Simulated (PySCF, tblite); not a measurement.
# C2H5N: deprotonation, NMR shifts, electronic excitations, part 2 of 4

tblite 0.8.0 and PySCF 2.14.0. Atoms count from 0.

## Step 11: Single point (C2H4N−, C=N[CH2-], multiplicity 1): wB97X-D3(BJ)/ma-def2-TZVP

Geometry: PBE0-D3(BJ)/ma-def2-SVP.

What the job is given:

```
{"job": {"kind": "sp", "xc": "wB97X", "basis": "ma-def2-TZVP", "d3": "d3bj", "grid": 2}, "charge": -1, "multiplicity": 1}
C      1.248435    -0.177084     0.373025
N      0.231611    -0.683156    -0.295300
C     -1.007446    -0.235377    -0.320708
H      2.234653    -0.653568     0.303570
H      1.152439     0.725387     1.014027
H     -1.760412    -0.755912    -0.926174
H     -1.330224     0.662308     0.249001
```

The log of the run:

```text
coarse grid: 5720 points
cycle   1  E = -133.3667210378  dE =  2.323e-01  |g| = 3.724e-01  |ddm| = 1.890e+00
cycle   2  E = -133.3877341887  dE = -2.101e-02  |g| = 3.839e-01  |ddm| = 8.411e-01
cycle   3  E = -133.4210061120  dE = -3.327e-02  |g| = 4.899e-02  |ddm| = 3.258e-01
cycle   4  E = -133.4215954052  dE = -5.893e-04  |g| = 2.991e-02  |ddm| = 5.538e-02
cycle   5  E = -133.4218299608  dE = -2.346e-04  |g| = 5.046e-03  |ddm| = 4.122e-02
cycle   6  E = -133.4218515123  dE = -2.155e-05  |g| = 1.424e-03  |ddm| = 1.976e-02
cycle   7  E = -133.4218543393  dE = -2.827e-06  |g| = 4.201e-04  |ddm| = 9.721e-03
final grid: 54896 points
cycle   8  E = -133.4120065434  dE = -1.956e-05  |g| = 1.713e-03  |ddm| = 2.131e-02
cycle   9  E = -133.4120069481  dE = -4.047e-07  |g| = 1.412e-03  |ddm| = 3.211e-03
cycle  10  E = -133.4120073658  dE = -4.177e-07  |g| = 2.604e-04  |ddm| = 1.080e-03
cycle  11  E = -133.4120073854  dE = -1.966e-08  |g| = 1.461e-04  |ddm| = 4.926e-04
cycle  12  E = -133.4120073904  dE = -4.989e-09  |g| = 2.065e-05  |ddm| = 1.734e-04
converged SCF energy = -133.4120073904
```

It took 2.2 s on 1 thread of Arm Neoverse V1, shared host; peak memory 0.51 GiB.

## Step 12: Single point (C2H4N radical): wB97X-D3(BJ)/ma-def2-TZVP

Geometry: PBE0-D3(BJ)/ma-def2-SVP, that of another charge or spin state.

The job, as its differences from that of step 11:

```diff
@@ -1,2 +1,2 @@
-{"job": {"kind": "sp", "xc": "wB97X", "basis": "ma-def2-TZVP", "d3": "d3bj", "grid": 2}, "charge": -1, "multiplicity": 1}
+{"job": {"kind": "sp", "xc": "wB97X", "basis": "ma-def2-TZVP", "d3": "d3bj", "grid": 2}, "charge": 0, "multiplicity": 2}
 C      1.248435    -0.177084     0.373025
```

The log of the run:

```text
final grid: 54896 points
cycle   1  E = -133.3787211258  dE = -3.244e-02  |g| = 1.519e-01  |ddm| = 3.654e-01
cycle   2  E = -133.3871392448  dE = -8.418e-03  |g| = 8.457e-02  |ddm| = 1.567e-01
cycle   3  E = -133.3908327812  dE = -3.694e-03  |g| = 1.462e-02  |ddm| = 5.996e-02
cycle   4  E = -133.3911419275  dE = -3.091e-04  |g| = 1.071e-02  |ddm| = 2.043e-02
cycle   5  E = -133.3913271930  dE = -1.853e-04  |g| = 2.410e-03  |ddm| = 1.837e-02
cycle   6  E = -133.3913443302  dE = -1.714e-05  |g| = 5.244e-04  |ddm| = 6.271e-03
cycle   7  E = -133.3913448770  dE = -5.468e-07  |g| = 1.335e-04  |ddm| = 1.527e-03
cycle   8  E = -133.3913449118  dE = -3.486e-08  |g| = 3.116e-05  |ddm| = 4.319e-04
cycle   9  E = -133.3913449137  dE = -1.863e-09  |g| = 8.779e-06  |ddm| = 1.246e-04
converged SCF energy = -133.3913449137
```

Run time: 4.3 s. Hardware: 1 thread of Arm Neoverse V1, shared host; peak memory 0.52 GiB.

## Step 13: Single point (C2H5N): wB97X-D3(BJ)/ma-def2-TZVP in N,N-dimethylformamide

Geometry: PBE0-D3(BJ)/ma-def2-SVP.

What the job is given:

```
{"job": {"kind": "sp", "xc": "wB97X", "basis": "ma-def2-TZVP", "d3": "d3bj", "grid": 2, "solvent": "N,N-dimethylformamide"}, "charge": 0, "multiplicity": 1}
C      1.250480    -0.189447     0.354629
N      0.134584    -0.744715     0.156549
C     -0.981450     0.064829    -0.242549
H      2.113053    -0.797985     0.660678
H      1.416809     0.901348     0.235419
H     -0.743798     1.143237    -0.343461
H     -1.373846    -0.305088    -1.203271
H     -1.796488    -0.053423     0.489284
```

The log of the run:

```text
final grid: 60272 points
cycle   1  E = -134.0552508834  dE = -7.996e-04  |g| = 2.347e-02  |ddm| = 1.353e-01
cycle   2  E = -134.0553198265  dE = -6.894e-05  |g| = 2.392e-02  |ddm| = 4.887e-02
cycle   3  E = -134.0554369155  dE = -1.171e-04  |g| = 3.412e-03  |ddm| = 1.493e-02
cycle   4  E = -134.0554467630  dE = -9.847e-06  |g| = 9.949e-04  |ddm| = 1.505e-02
cycle   5  E = -134.0554475535  dE = -7.905e-07  |g| = 3.239e-04  |ddm| = 3.835e-03
cycle   6  E = -134.0554476072  dE = -5.370e-08  |g| = 8.596e-05  |ddm| = 6.446e-04
cycle   7  E = -134.0554476133  dE = -6.086e-09  |g| = 2.669e-05  |ddm| = 3.024e-04
converged SCF energy = -134.0554476133
```

Run time: 2.6 s. Hardware: 1 thread of Arm Neoverse V1, shared host; peak memory 0.56 GiB.

## Step 14: Single point (C₂H₄N−, C=N[CH2-], multiplicity 1): wB97X-D3(BJ)/ma-def2-TZVP in N,N-dimethylformamide

Geometry: PBE0-D3(BJ)/ma-def2-SVP.

What the job is given:

```
{"job": {"kind": "sp", "xc": "wB97X", "basis": "ma-def2-TZVP", "d3": "d3bj", "grid": 2, "solvent": "N,N-dimethylformamide"}, "charge": -1, "multiplicity": 1}
C      1.248435    -0.177084     0.373025
N      0.231611    -0.683156    -0.295300
C     -1.007446    -0.235377    -0.320708
H      2.234653    -0.653568     0.303570
H      1.152439     0.725387     1.014027
H     -1.760412    -0.755912    -0.926174
H     -1.330224     0.662308     0.249001
```

The log of the run:

```text
final grid: 54896 points
cycle   1  E = -133.5078032765  dE = -2.727e-03  |g| = 3.817e-02  |ddm| = 3.449e-01
cycle   2  E = -133.5081145960  dE = -3.113e-04  |g| = 3.215e-02  |ddm| = 1.185e-01
cycle   3  E = -133.5083512355  dE = -2.366e-04  |g| = 5.691e-03  |ddm| = 3.021e-02
cycle   4  E = -133.5083709903  dE = -1.975e-05  |g| = 3.039e-03  |ddm| = 2.681e-02
cycle   5  E = -133.5083751603  dE = -4.170e-06  |g| = 3.364e-04  |ddm| = 1.282e-02
cycle   6  E = -133.5083753273  dE = -1.669e-07  |g| = 1.155e-04  |ddm| = 1.773e-03
cycle   7  E = -133.5083753432  dE = -1.597e-08  |g| = 1.845e-05  |ddm| = 6.021e-04
cycle   8  E = -133.5083753437  dE = -4.619e-10  |g| = 5.403e-06  |ddm| = 1.023e-04
converged SCF energy = -133.5083753437
```

Run time: 2.5 s. Hardware: 1 thread of Arm Neoverse V1, shared host; peak memory 0.52 GiB.

## Step 15: Single point (C₂H₅N): wB97X-D3(BJ)/ma-def2-TZVP in benzonitrile

Geometry: PBE0-D3(BJ)/ma-def2-SVP.

What the job is given:

```
{"job": {"kind": "sp", "xc": "wB97X", "basis": "ma-def2-TZVP", "d3": "d3bj", "grid": 2, "solvent": "benzonitrile"}, "charge": 0, "multiplicity": 1}
C      1.250480    -0.189447     0.354629
N      0.134584    -0.744715     0.156549
C     -0.981450     0.064829    -0.242549
H      2.113053    -0.797985     0.660678
H      1.416809     0.901348     0.235419
H     -0.743798     1.143237    -0.343461
H     -1.373846    -0.305088    -1.203271
H     -1.796488    -0.053423     0.489284
```

The log of the run:

```text
final grid: 60272 points
cycle   1  E = -134.0551295324  dE = -7.666e-04  |g| = 2.305e-02  |ddm| = 1.328e-01
cycle   2  E = -134.0551938248  dE = -6.429e-05  |g| = 2.358e-02  |ddm| = 4.760e-02
cycle   3  E = -134.0553073753  dE = -1.136e-04  |g| = 3.301e-03  |ddm| = 1.464e-02
cycle   4  E = -134.0553165473  dE = -9.172e-06  |g| = 9.720e-04  |ddm| = 1.445e-02
cycle   5  E = -134.0553172991  dE = -7.519e-07  |g| = 3.162e-04  |ddm| = 3.733e-03
cycle   6  E = -134.0553173500  dE = -5.090e-08  |g| = 8.367e-05  |ddm| = 6.262e-04
cycle   7  E = -134.0553173558  dE = -5.747e-09  |g| = 2.600e-05  |ddm| = 2.942e-04
converged SCF energy = -134.0553173558
```

It took 2.7 s on 1 thread of Arm Neoverse V1, shared host; peak memory 0.56 GiB.

## Step 16: Single point (C2H4N−, C=N[CH2-], multiplicity 1): wB97X-D3(BJ)/ma-def2-TZVP in benzonitrile

Geometry: PBE0-D3(BJ)/ma-def2-SVP.

What the job is given:

```
{"job": {"kind": "sp", "xc": "wB97X", "basis": "ma-def2-TZVP", "d3": "d3bj", "grid": 2, "solvent": "benzonitrile"}, "charge": -1, "multiplicity": 1}
C      1.248435    -0.177084     0.373025
N      0.231611    -0.683156    -0.295300
C     -1.007446    -0.235377    -0.320708
H      2.234653    -0.653568     0.303570
H      1.152439     0.725387     1.014027
H     -1.760412    -0.755912    -0.926174
H     -1.330224     0.662308     0.249001
```

The log of the run:

```text
final grid: 54896 points
cycle   1  E = -133.5065122456  dE = -2.645e-03  |g| = 3.763e-02  |ddm| = 3.404e-01
cycle   2  E = -133.5068128616  dE = -3.006e-04  |g| = 3.175e-02  |ddm| = 1.164e-01
cycle   3  E = -133.5070436034  dE = -2.307e-04  |g| = 5.584e-03  |ddm| = 2.982e-02
cycle   4  E = -133.5070625841  dE = -1.898e-05  |g| = 2.983e-03  |ddm| = 2.624e-02
cycle   5  E = -133.5070666059  dE = -4.022e-06  |g| = 3.268e-04  |ddm| = 1.261e-02
cycle   6  E = -133.5070667639  dE = -1.580e-07  |g| = 1.135e-04  |ddm| = 1.729e-03
cycle   7  E = -133.5070667792  dE = -1.525e-08  |g| = 1.809e-05  |ddm| = 5.901e-04
cycle   8  E = -133.5070667796  dE = -4.464e-10  |g| = 5.277e-06  |ddm| = 1.016e-04
converged SCF energy = -133.5070667796
```

Run time: 2.5 s. Hardware: 1 thread of Arm Neoverse V1, shared host; peak memory 0.52 GiB.

## Step 17: Geometry optimisation with GFN2-xTB

This step treats C2H4N−, `[CH-]=NC`.

What the job is given:

```
{"job": {"kind": "relax", "xc": "GFN2-xTB", "basis": "xTB"}, "charge": -1, "multiplicity": 1}
C      1.266700    -0.195600     0.349300
N      0.123900    -0.736100     0.133500
C     -0.964000     0.057200    -0.239400
H      1.414300     0.916000     0.214800
H     -0.747000     1.139400    -0.332100
H     -1.384800    -0.306800    -1.212000
H     -1.796100    -0.047600     0.478300
```

The log of the run:

```text
step      E/eV     max force
  0    -252.88358    2.636
  1    -253.01848    1.466
  2    -253.06686    0.421
  3    -253.07196    0.212
  4    -253.07346    0.118
  5    -253.07476    0.093
  6    -253.07524    0.074
  7    -253.07556    0.056
  8    -253.07569    0.040
  9    -253.07579    0.028
 10    -253.07586    0.025
 11    -253.07591    0.022
 12    -253.07594    0.019
 13    -253.07598    0.018
 14    -253.07601    0.022
 15    -253.07603    0.019
 16    -253.07604    0.011
 17    -253.07605    0.011
 18    -253.07606    0.009
```

The steps of the relaxation:

```
step  energy from step 0 (eV)  largest force (eV/Å)
   0                   0.0000                2.6361
   1                  -0.1349                1.4662
   2                  -0.1833                0.4209
   3                  -0.1884                0.2123
   4                  -0.1899                0.1181
   5                  -0.1912                0.0926
   6                  -0.1917                0.0736
   7                  -0.1920                0.0559
   8                  -0.1921                0.0400
   9                  -0.1922                0.0279
  10                  -0.1923                0.0251
  11                  -0.1923                0.0218
  12                  -0.1924                0.0191
  13                  -0.1924                0.0177
  14                  -0.1924                0.0223
  15                  -0.1925                0.0193
  16                  -0.1925                0.0114
  17                  -0.1925                0.0112
  18                  -0.1925                0.0095
```

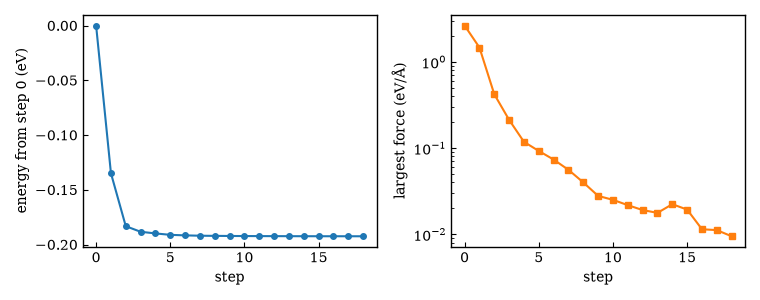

Energy and largest force along the relaxation.

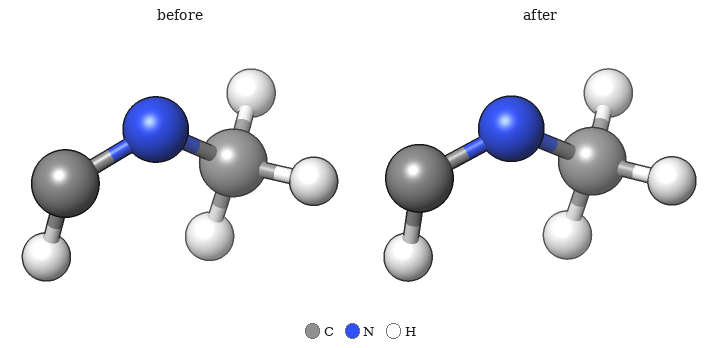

The geometry before (left) and after (right).

Distances of close pairs at the start and the end, largest changes first:

```
 bond  before (Å)  after (Å)  change (Å)
C0–H3       1.129      1.227      +0.098
N1–C2       1.397      1.442      +0.045
C2–H5       1.120      1.105      -0.015
C2–H4       1.108      1.118      +0.011
C0–N1       1.282      1.277      -0.006
C2–H6       1.104      1.105      +0.001
```

The next job starts from the end point, and lists it.

## Step 18: Infrared spectrum with GFN2-xTB

What the job is given:

```
{"job": {"kind": "ir", "xc": "GFN2-xTB", "basis": "xTB"}, "charge": -1, "multiplicity": 1}
C      1.318473    -0.265058     0.366078
N      0.153098    -0.738793     0.148396
C     -0.981937     0.057919    -0.246143
H      1.359549     0.949973     0.199924
H     -0.752535     1.147879    -0.345990
H     -1.381400    -0.285409    -1.217702
H     -1.802289    -0.039960     0.487882
```

The log of the run:

```text
mode    cm-1     km/mol
  1     176.9      0.32
  2     488.2     13.09
  3     734.2      2.68
  4     875.3    105.12
  5    1069.5      8.23
  6    1078.1     63.57
  7    1302.3    128.51
  8    1345.8    229.55
  9    1499.0      5.21
 10    1500.9    371.99
 11    1508.2     71.94
 12    1697.6    762.42
 13    2600.9    300.52
 14    2758.1    223.50
 15    2805.7    229.67
ZPE 128.244  H(298)-E 141.001  G(298)-E 63.265 kJ/mol  S 260.73 J/(mol K)
```

The strongest bands and the atoms that carry them (share of the mass-weighted mode):

```
cm⁻¹  km/mol                               atoms
 875   105.1                    C2 43 %, N1 40 %
1302   128.5                    H3 69 %, C0 15 %
1346   229.6  H5 20 %, H6 20 %, H4 18 %, C0 15 %
1501   372.0  C0 27 %, N1 24 %, H6 15 %, H5 15 %
1698   762.4                    H3 72 %, N1 15 %
2601   300.5                             H4 92 %
2758   223.5                    H5 46 %, H6 46 %
2806   229.7                    H6 48 %, H5 47 %
```

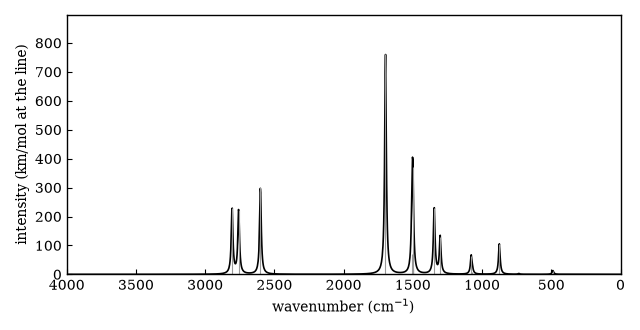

The infrared spectrum from these modes, unscaled. Lines are broadened to a width of 14 cm⁻¹ (Lorentzian).

## Step 19: Relaxing the molecule at PBE0-D3(BJ)/ma-def2-SVP

This step treats C₂H₄N−, `[CH-]=NC`.

The job, as its differences from that of step 18:

```diff
@@ -1,2 +1,2 @@
-{"job": {"kind": "ir", "xc": "GFN2-xTB", "basis": "xTB"}, "charge": -1, "multiplicity": 1}
+{"job": {"xc": "PBE0", "basis": "ma-def2-SVP", "d3": "d3bj", "grid": 1, "kind": "geom"}, "charge": -1, "multiplicity": 1}
 C      1.318473    -0.265058     0.366078
```

The log of the run:

```text
step   0  E = -133.02806547  max force = 0.017270
step   1  E = -133.02852663  max force = 0.017412
step   2  E = -133.02948066  max force = 0.005038
step   3  E = -133.02957132  max force = 0.002049
step   4  E = -133.02961435  max force = 0.000818
step   5  E = -133.02963495  max force = 0.000679
step   6  E = -133.02964789  max force = 0.000662
step   7  E = -133.02965080  max force = 0.000115
optimisation converged
```

Wall time 8.9 s (1 thread of Arm Neoverse V1, shared host).

Relaxation path:

```
step  energy from step 0 (eV)  largest force component (eV/Å)
   0                   0.0000                          0.8881
   1                  -0.0125                          0.8954
   2                  -0.0385                          0.2591
   3                  -0.0410                          0.1054
   4                  -0.0421                          0.0421
   5                  -0.0427                          0.0349
   6                  -0.0431                          0.0340
   7                  -0.0431                          0.0059
```

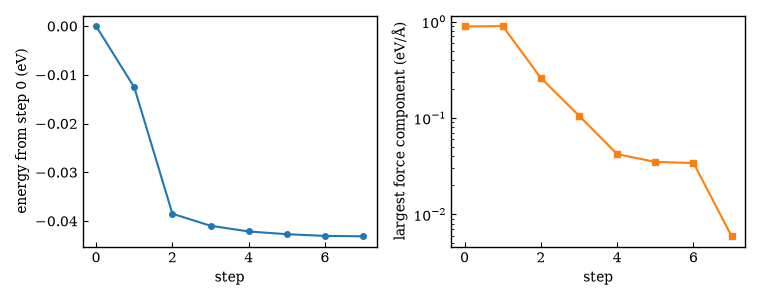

Energy and largest force along the relaxation.

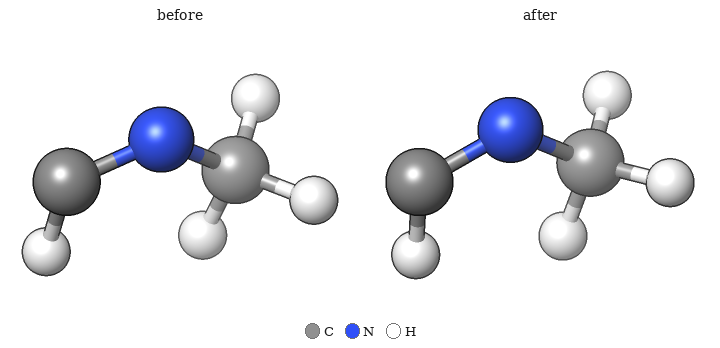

The geometry before (left) and after (right).

Close pairs (by a distance rule), those that changed most:

```
 bond  before (Å)  after (Å)  change (Å)
C0–H3       1.227      1.170      -0.057
C0–N1       1.277      1.289      +0.012
C2–H6       1.105      1.110      +0.004
C2–H5       1.105      1.109      +0.004
C2–H4       1.118      1.122      +0.004
N1–C2       1.442      1.443      +0.001
```

The final coordinates are the input of the step that follows.

```
                         at the end point                   value
  point group (found at 0.08 Å tolerance)                      Cs
rotational constants (GHz, main isotopes)  55.381, 11.400, 10.050
```

## Step 20: Harmonic vibrations (C2H4N−, [CH-]=NC, multiplicity 1): PBE0-D3(BJ)/ma-def2-SVP

What the job is given:

```
{"job": {"xc": "PBE0", "basis": "ma-def2-SVP", "d3": "d3bj", "grid": 2, "kind": "hessian"}, "charge": -1, "multiplicity": 1}
C      1.342697    -0.165091     0.335516
N      0.223671    -0.737300     0.050360
C     -0.961037     0.027254    -0.257063
H      1.207747     0.996692     0.295789
H     -0.771840     1.132485    -0.214479
H     -1.343850    -0.217273    -1.269299
H     -1.784441    -0.207920     0.448435
```

The log of the run:

```text
coarse grid: 5720 points
cycle   1  E = -132.9421288575  dE =  1.087e-01  |g| = 4.224e-01  |ddm| = 2.638e+00
cycle   2  E = -132.6938293168  dE =  2.483e-01  |g| = 9.291e-01  |ddm| = 1.063e+01
cycle   3  E = -133.0112488112  dE = -3.174e-01  |g| = 7.523e-02  |ddm| = 9.795e+00
cycle   4  E = -133.0124350741  dE = -1.186e-03  |g| = 5.020e-02  |ddm| = 2.066e-01
cycle   5  E = -133.0130377190  dE = -6.026e-04  |g| = 1.810e-02  |ddm| = 7.528e-02
cycle   6  E = -133.0131003588  dE = -6.264e-05  |g| = 8.221e-03  |ddm| = 3.271e-02
cycle   7  E = -133.0131171852  dE = -1.683e-05  |g| = 6.321e-04  |ddm| = 1.746e-02
cycle   8  E = -133.0131173988  dE = -2.136e-07  |g| = 1.834e-04  |ddm| = 7.159e-03
final grid: 54896 points
cycle   9  E = -133.0296520321  dE = -5.834e-06  |g| = 5.044e-03  |ddm| = 1.708e-02
cycle  10  E = -133.0296421755  dE =  9.857e-06  |g| = 8.001e-03  |ddm| = 3.079e-02
cycle  11  E = -133.0296589956  dE = -1.682e-05  |g| = 1.351e-03  |ddm| = 1.569e-02
cycle  12  E = -133.0296594271  dE = -4.315e-07  |g| = 1.591e-04  |ddm| = 1.869e-03
cycle  13  E = -133.0296594323  dE = -5.178e-09  |g| = 8.205e-05  |ddm| = 7.542e-04
cycle  14  E = -133.0296594341  dE = -1.867e-09  |g| = 1.760e-05  |ddm| = 1.497e-04
cycle  15  E = -133.0296594342  dE = -9.769e-11  |g| = 1.798e-06  |ddm| = 1.278e-04
converged SCF energy = -133.0296594342

mode    cm-1
  1     219.9
  2     537.0
  3     794.5
  4     949.0
  5    1103.4
  6    1107.1
  7    1257.2
  8    1365.4
  9    1434.3
 10    1436.3
 11    1604.2
 12    2330.9
 13    2839.5
 14    2995.3
 15    3025.4
ZPE 137.568  H(298)-E 149.952  G(298)-E 72.993 kJ/mol  S 258.12 J/(mol K)
```

Wall time 30 s (1 thread of Arm Neoverse V1, shared host); peak memory 1.1 GiB.

Zero-point energy 137.57 kJ/mol (xTB gave 128.24).

## Step 21: Single point (C2H4N−, [CH-]=NC, multiplicity 1): wB97X-D3(BJ)/ma-def2-TZVP

Geometry: PBE0-D3(BJ)/ma-def2-SVP.

The job, as its differences from that of step 20:

```diff
@@ -1,2 +1,2 @@
-{"job": {"xc": "PBE0", "basis": "ma-def2-SVP", "d3": "d3bj", "grid": 2, "kind": "hessian"}, "charge": -1, "multiplicity": 1}
+{"job": {"kind": "sp", "xc": "wB97X", "basis": "ma-def2-TZVP", "d3": "d3bj", "grid": 2}, "charge": -1, "multiplicity": 1}
 C      1.342697    -0.165091     0.335516
```

The log of the run:

```text
coarse grid: 5720 points
cycle   1  E = -133.3427071932  dE =  1.107e-01  |g| = 4.021e-01  |ddm| = 1.895e+00
cycle   2  E = -133.3628076140  dE = -2.010e-02  |g| = 4.123e-01  |ddm| = 1.335e+00
cycle   3  E = -133.4018085222  dE = -3.900e-02  |g| = 5.289e-02  |ddm| = 5.001e-01
cycle   4  E = -133.4023634770  dE = -5.550e-04  |g| = 3.358e-02  |ddm| = 7.535e-02
cycle   5  E = -133.4026624075  dE = -2.989e-04  |g| = 7.776e-03  |ddm| = 5.611e-02
cycle   6  E = -133.4026968784  dE = -3.447e-05  |g| = 2.639e-03  |ddm| = 2.789e-02
cycle   7  E = -133.4027032607  dE = -6.382e-06  |g| = 1.027e-03  |ddm| = 1.613e-02
final grid: 54896 points
cycle   8  E = -133.3929085025  dE = -2.125e-05  |g| = 2.164e-03  |ddm| = 2.405e-02
cycle   9  E = -133.3929095826  dE = -1.080e-06  |g| = 1.683e-03  |ddm| = 6.906e-03
cycle  10  E = -133.3929102768  dE = -6.942e-07  |g| = 3.630e-04  |ddm| = 2.346e-03
cycle  11  E = -133.3929103829  dE = -1.061e-07  |g| = 2.963e-04  |ddm| = 2.650e-03
cycle  12  E = -133.3929104303  dE = -4.744e-08  |g| = 7.178e-05  |ddm| = 1.724e-03
cycle  13  E = -133.3929104471  dE = -1.675e-08  |g| = 3.620e-05  |ddm| = 1.858e-03
cycle  14  E = -133.3929104492  dE = -2.059e-09  |g| = 1.238e-05  |ddm| = 6.294e-04
converged SCF energy = -133.3929104492
```

It took 2.7 s on 1 thread of Arm Neoverse V1, shared host; peak memory 0.51 GiB.

## Step 22: Single point (C2H4N radical): wB97X-D3(BJ)/ma-def2-TZVP

Geometry: PBE0-D3(BJ)/ma-def2-SVP, that of another charge or spin state.

The job, as its differences from that of step 21:

```diff
@@ -1,2 +1,2 @@
-{"job": {"kind": "sp", "xc": "wB97X", "basis": "ma-def2-TZVP", "d3": "d3bj", "grid": 2}, "charge": -1, "multiplicity": 1}
+{"job": {"kind": "sp", "xc": "wB97X", "basis": "ma-def2-TZVP", "d3": "d3bj", "grid": 2}, "charge": 0, "multiplicity": 2}
 C      1.342697    -0.165091     0.335516
```

The log of the run:

```text
final grid: 54896 points
cycle   1  E = -133.3364373424  dE = -3.706e-02  |g| = 1.760e-01  |ddm| = 5.309e-01
cycle   2  E = -133.3437610125  dE = -7.324e-03  |g| = 1.313e-01  |ddm| = 1.929e-01
cycle   3  E = -133.3516386848  dE = -7.878e-03  |g| = 4.028e-02  |ddm| = 9.604e-02
cycle   4  E = -133.3523869771  dE = -7.483e-04  |g| = 8.853e-03  |ddm| = 2.520e-02
cycle   5  E = -133.3525245239  dE = -1.375e-04  |g| = 4.493e-03  |ddm| = 1.968e-02
cycle   6  E = -133.3525784612  dE = -5.394e-05  |g| = 2.892e-03  |ddm| = 9.438e-03
cycle   7  E = -133.3526236006  dE = -4.514e-05  |g| = 1.633e-03  |ddm| = 1.025e-02
cycle   8  E = -133.3526435564  dE = -1.996e-05  |g| = 5.529e-04  |ddm| = 9.538e-03
cycle   9  E = -133.3526452796  dE = -1.723e-06  |g| = 2.523e-04  |ddm| = 2.652e-03
cycle  10  E = -133.3526455768  dE = -2.971e-07  |g| = 1.423e-04  |ddm| = 7.946e-04
cycle  11  E = -133.3526456902  dE = -1.134e-07  |g| = 6.139e-05  |ddm| = 5.256e-04
cycle  12  E = -133.3526457091  dE = -1.895e-08  |g| = 1.774e-05  |ddm| = 2.641e-04
cycle  13  E = -133.3526457100  dE = -8.669e-10  |g| = 8.348e-06  |ddm| = 5.948e-05
converged SCF energy = -133.3526457100
```

It took 6.2 s on 1 thread of Arm Neoverse V1, shared host; peak memory 0.52 GiB.

(Continued in part 3 of 4.)
